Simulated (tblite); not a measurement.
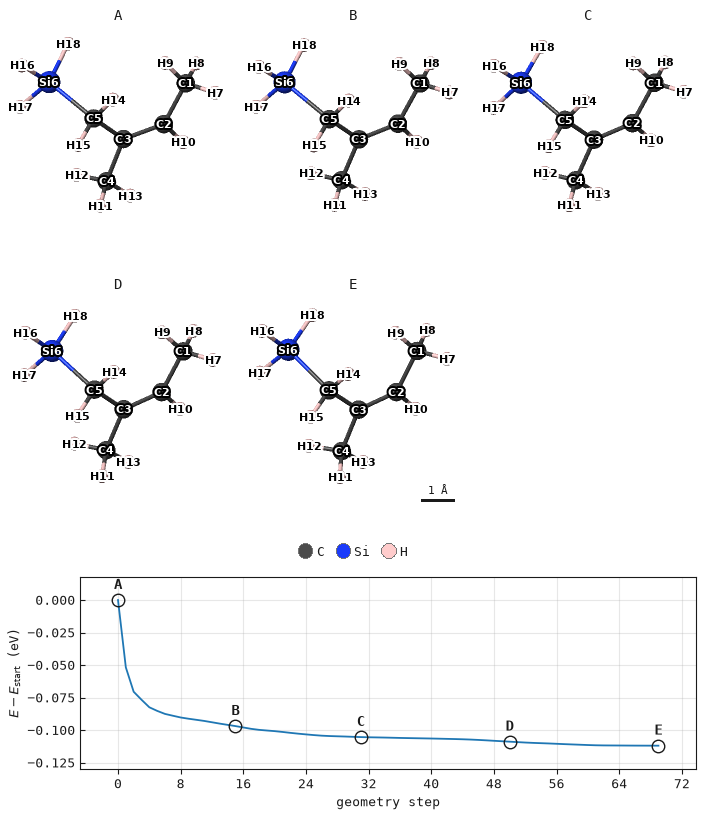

Frames of a relaxation of C₅H₁₂Si, marked on the history of the run. A ball-and-stick model, seen at a tilt.

The calculation used tblite 0.8.0, GFN2-xTB geometry optimisation, gas phase. 

Describe the path.

H18 moves most after the best rigid fit: 0.29 Å. By element the largest moves are H 0.29 Å, Si 0.14 Å, C 0.12 Å. Among the contacts that change: C5–Si6 1.874 → 1.908 Å, Si6–H16 1.499 → 1.466 Å, C2–C3 1.355 → 1.328 Å, C3–C4 1.526 → 1.501 Å. Among the angles between lasting bonds that change: C3–C5–Si6 115.6° → 111.7°, C2–C3–C4 118.8° → 121.1°, C2–C1–H9 114.2° → 112.2°. The energy falls by 0.112 eV in 69 geometry steps. From step 0 to 15: H16 moves most (0.07 Å), energy −0.097 eV. From step 15 to 31: H18 moves most (0.10 Å), energy −0.008 eV. From step 31 to 50: H11 moves most (0.10 Å), energy −0.004 eV. From step 50 to 69: H12 moves most (0.10 Å), energy −0.003 eV.

Cost: the GFN2-xTB geometry optimisation behind this (18 atoms in its input) needed 0.7 s of wall time on one thread of Arm Neoverse N1, with a peak memory of 0.18 GiB. The host was shared, so the time is rough.
